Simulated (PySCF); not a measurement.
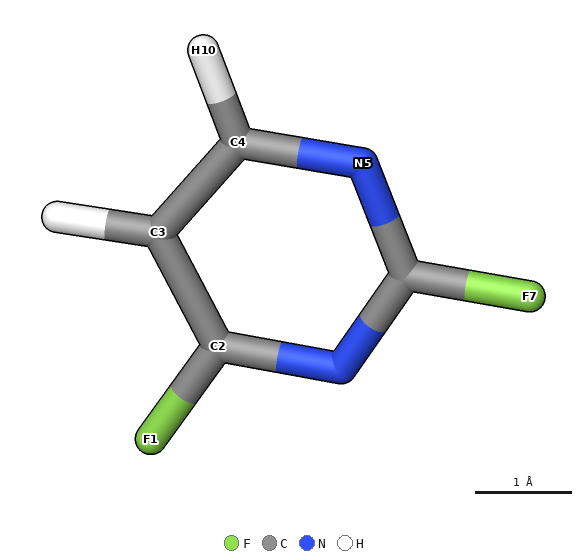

The structure (stick view, seen at a tilt; atoms are numbered from 1 in the order of the input). Bond lengths as drawn: C–C 1.39 Å, C–F 1.32 to 1.33 Å, C–H 1.08 Å and C–N 1.31 to 1.33 Å.

# Run report: C$_{4}$H$_{2}$F$_{2}$N$_{2}$, NMR shielding calculation

- system: C$_{4}$H$_{2}$F$_{2}$N$_{2}$ (2,4-difluoropyrimidine), SMILES Fc1ccnc(F)n1
- method: GIAO PBE0/pcSseg-1 NMR shielding, non-relativistic, gas phase (PySCF 2.14.0)

The geometry comes from this level: GFN2-xTB. It belongs to a series of runs on one base structure; here: PBE0/pcSseg-1; aux def2-universal-jkfit; conv 1e-11. Figures and captions count atoms from 1; the log counts them from 0 in places.

## Input
```
{"job": {"kind": "nmr", "xc": "PBE0", "basis": "pcSseg-1", "pop": false, "scf": {"aux": "def2-universal-jkfit", "conv": 1e-11}}, "charge": 0, "multiplicity": 1}
F     -1.357027    -2.129400    -0.210121
C     -0.578420    -1.061930    -0.098095
C     -1.135967     0.211651    -0.084530
C     -0.222813     1.246972     0.037599
N      1.081808     1.034622     0.133129
C      1.470262    -0.217975     0.106387
F      2.766908    -0.437085     0.200346
N      0.712506    -1.290506    -0.004591
H     -2.197734     0.365631    -0.163765
H     -0.530640     2.282673     0.061114
```

The first line tells a small driver script what to run in PySCF; the rest is the geometry in Å.

Machine: 1 CPU thread, shared host.

Run as:
```bash
OMP_NUM_THREADS=1 python <driver script> task.json out
```

## Log
```
final grid: 100768 points
cycle   1  E = -462.1784099824  dE =  1.730e+00  |g| = 7.521e-01  |ddm| = 3.118e+00
cycle   2  E = -462.0797275845  dE =  9.868e-02  |g| = 1.091e+00  |ddm| = 1.023e+00
cycle   3  E = -462.2827063126  dE = -2.030e-01  |g| = 7.362e-02  |ddm| = 6.092e-01
cycle   4  E = -462.2829739773  dE = -2.677e-04  |g| = 6.435e-02  |ddm| = 1.015e-01
cycle   5  E = -462.2839156714  dE = -9.417e-04  |g| = 8.654e-03  |ddm| = 5.268e-02
cycle   6  E = -462.2839268154  dE = -1.114e-05  |g| = 4.747e-03  |ddm| = 9.089e-03
cycle   7  E = -462.2839314476  dE = -4.632e-06  |g| = 5.311e-04  |ddm| = 3.455e-03
cycle   8  E = -462.2839314900  dE = -4.247e-08  |g| = 3.489e-04  |ddm| = 6.192e-04
cycle   9  E = -462.2839315117  dE = -2.162e-08  |g| = 8.738e-05  |ddm| = 2.789e-04
cycle  10  E = -462.2839315134  dE = -1.706e-09  |g| = 3.214e-05  |ddm| = 8.893e-05
cycle  11  E = -462.2839315136  dE = -1.897e-10  |g| = 1.341e-05  |ddm| = 3.235e-05
cycle  12  E = -462.2839315136  dE = -4.388e-11  |g| = 2.395e-06  |ddm| = 1.301e-05
cycle  13  E = -462.2839315136  dE = -3.752e-12  |g| = 7.192e-07  |ddm| = 2.518e-06
converged SCF energy = -462.2839315136

GIAO shielding tensors (ppm)
atom      isotropic    diamagn.    paramagn.     s11        s22        s33       span
  0 F      224.108     472.475    -248.367    111.126    270.928    290.270    179.144
  1 C        4.423     248.925    -244.501    -84.777     21.711     76.336    161.113
  2 C       77.541     260.650    -183.108     -8.899     69.277    172.246    181.145
  3 C       17.171     251.395    -234.224    -91.509     -0.161    143.182    234.692
  4 N      -24.014     332.565    -356.578   -253.360    -86.716    268.035    521.395
  5 C       14.628     249.926    -235.298    -65.187     44.971     64.101    129.288
  6 F      213.539     469.990    -256.451     99.604    251.583    289.431    189.827
  7 N        0.873     335.894    -335.021   -171.927    -40.000    214.545    386.473
  8 H       24.863      31.029      -6.166     22.256     24.837     27.496      5.240
  9 H       22.774      29.499      -6.725     19.091     22.969     26.262      7.170
```

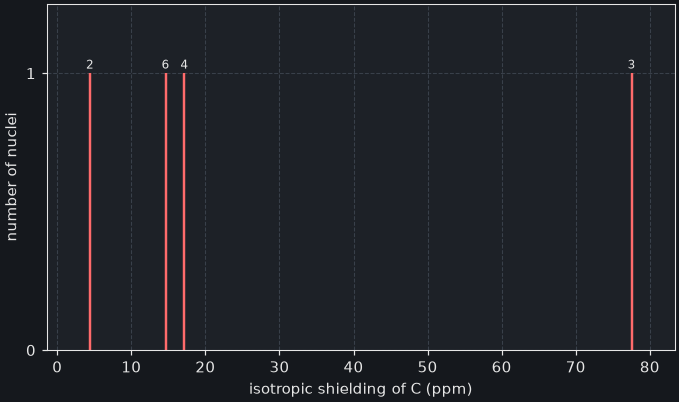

Isotropic shieldings of the carbon nuclei in this fixed geometry, labelled by atom number; shielding grows to the right, so chemical shift grows to the left. The least shielded is C2 (4.4 ppm), the most shielded C3 (77.5 ppm).

## Summary

```csv
quantity,value
outcome,converged
total energy,−462.283932 hartree
HOMO,−8.45 eV
LUMO,−1.73 eV
dipole moment,3.43 D
"isotropic shielding, F",213.5 to 224.1 ppm
"isotropic shielding, C",4.4 to 77.5 ppm
"isotropic shielding, N",−24.0 to 0.9 ppm
"isotropic shielding, H",22.8 to 24.9 ppm
wall time,9.7 s
peak memory,0.7 GiB
```

Settings chosen away from the usual ones: PBE0/pcSseg-1; aux def2-universal-jkfit; conv 1e-11.

Hardware: one thread of Intel Xeon 6975P-C. The machine was shared with other jobs.
